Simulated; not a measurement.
# ClGeH3O: what the fields show

```xyz
6

Ge    0.0066   -0.0679   -0.0680
Cl   -0.1322    0.0473    2.0866
H     1.4611    0.0798   -0.4763
O    -0.8280    1.3105   -0.7640
H    -1.7462    1.4047   -0.5188
H    -0.6550   -1.3813   -0.4731
```

Method: RKS BHLYP-D4/def2-SVP.

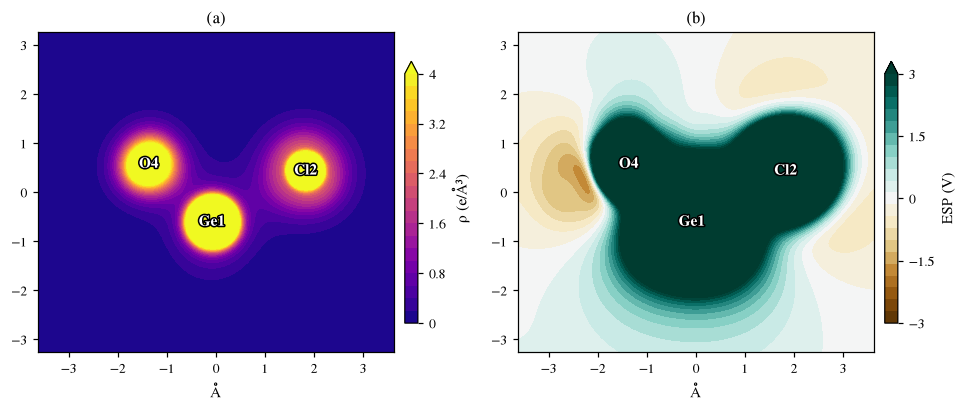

Figure 1. (a) total electron density; (b) molecular electrostatic potential on the plane of atoms Cl2, Ge1 and O4.

What does the map show?

Answer. The plane passes through Ge, Cl and O nuclei. Ge–O (1.76 Å): ρ at the midpoint is about 0.99 e/Å³. Ge–Cl (2.16 Å): ρ at the midpoint is about 0.72 e/Å³. In this plane, outside the dense part of the molecule, the potential is most negative (−1.6 V) near O4.

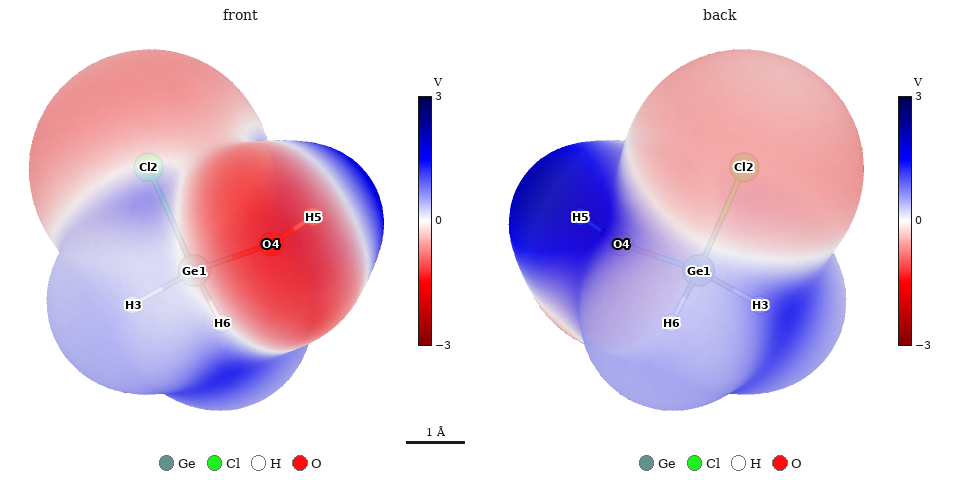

Figure 2. The electrostatic potential painted on the density surface at 0.001 e/bohr³, seen from the front and from behind; red is negative and blue positive.

Describe the electrostatic potential map.

Answer. The most negative region (about −1.3 V) lies over O4, the most positive (about +2.1 V) over H5. O4 is a likely acceptor of a hydrogen bond.

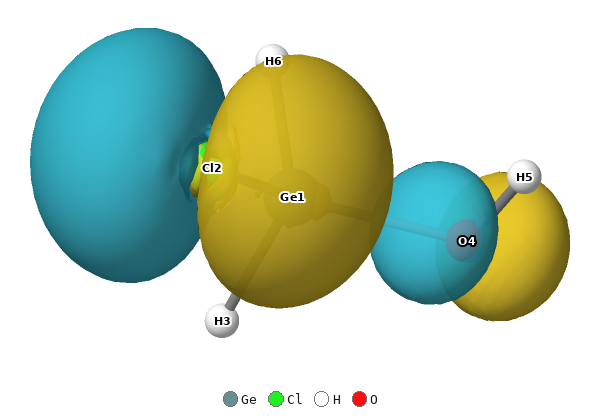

Figure 3. The HOMO−1 at ±0.1 Å⁻³ᐟ² (yellow and cyan are the two phases), seen from one side.

Describe this orbital and give its energy.

Answer. It lies mainly on Cl2 (about 80 %) and O4 (about 10 %); largely a lone pair of Cl2. Its energy is −10.16 eV.

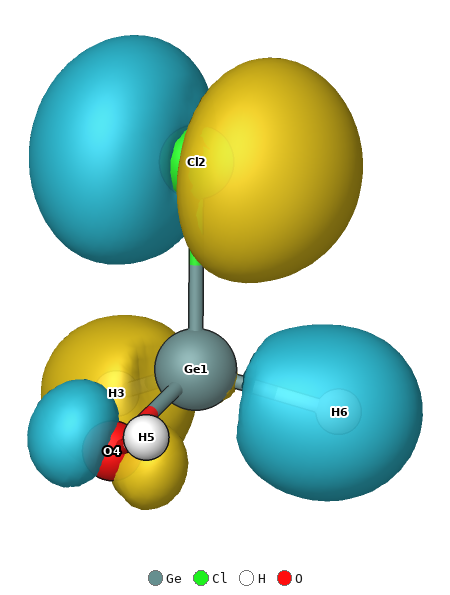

Figure 4. The HOMO at ±0.1 Å⁻³ᐟ² (yellow and cyan are the two phases), seen at an oblique angle.

What is the character of this orbital?

Answer. It lies mainly on Cl2 (about 65 %), Ge1 (about 15 %), H6 (about 10 %) and H3 (about 5 %); largely a lone pair of Cl2. Its energy is −9.92 eV.

Time and hardware: the BHLYP-D4/def2-SVP relaxation behind this (6 atoms in its input) took 27 s (wall time) on one thread of Arm Neoverse V1, with a peak memory of 0.16 GiB. Launch command: `dft run input.yaml --threads 1 --pin off --max-ram 2048MiB --backend cpu --events-out ev --progress --plain --runs-dir out`. The host was shared, so the time is rough. The program was a development build.
